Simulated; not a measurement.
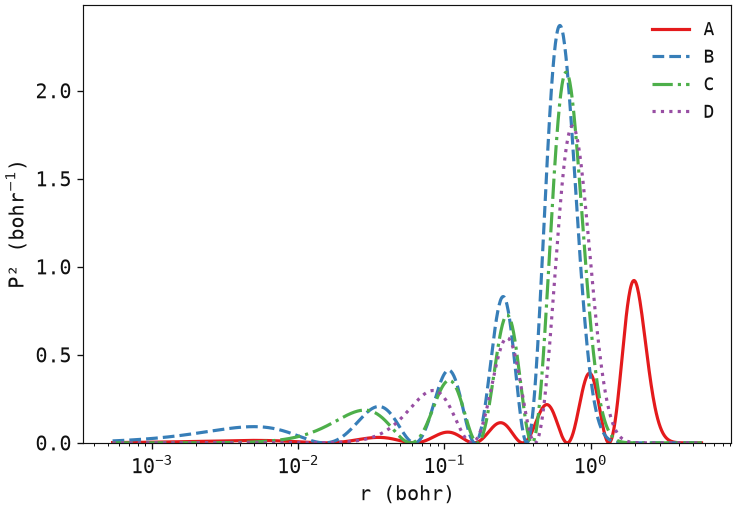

The Np¹⁷⁺ ion; electrons: [Xe] 4f14 5d7 7s1 (high spin). Theory: scalar-relativistic Kohn-Sham, PBE, spin-polarised, spherical densities, finite nucleus (computed with the in-house radial solver).

The plot shows the radial probability densities P² of 5p up, 5s up, 7s up and 5d up.

> Which curve belongs to which orbital?

A is 7s up; B is 5s up; C is 5p up; D is 5d up. 5s up: outer maximum at 0.615 bohr, ⟨r⟩ = 0.640 bohr, 4 nodes, eigenvalue −650.1 eV; 5p up: outer maximum at 0.679 bohr, ⟨r⟩ = 0.708 bohr, 3 nodes, eigenvalue −537.0 eV; 5d up: outer maximum at 0.750 bohr, ⟨r⟩ = 0.792 bohr, 2 nodes, eigenvalue −416.1 eV; 7s up: outer maximum at 1.97 bohr, ⟨r⟩ = 1.90 bohr, 6 nodes, eigenvalue −193.1 eV.

The run behind this needed 0.28 s on one thread (processor not recorded).
